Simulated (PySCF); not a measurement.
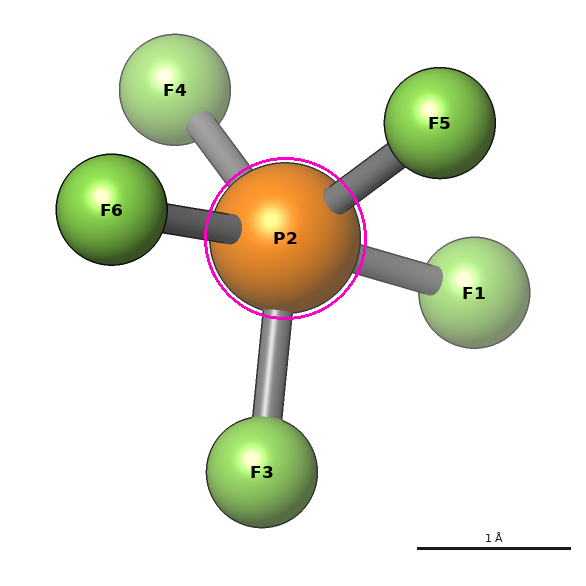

Orthographic view. Atoms fade into the background with distance from the viewer. Geometry: a frame of a GFN2-xTB molecular-dynamics simulation, not a minimum.

Which atoms are bonded to the circled atom?

Answer. The circled atom is P2; it is bonded to F1, F3, F4, F5, F6.

Which two atoms are farthest apart in space?

Answer. F1 and F6, 3.19 Å.

Of F1 and P2, which is nearer the viewer?

Answer. P2; the bond to F1 points away from the viewer, so it looks shorter than its 1.62 Å.

Time and hardware: the PBE0/pcSseg-1 NMR shielding run behind this (6 atoms in its input) took 13 s (wall time) on one thread (processor not recorded).
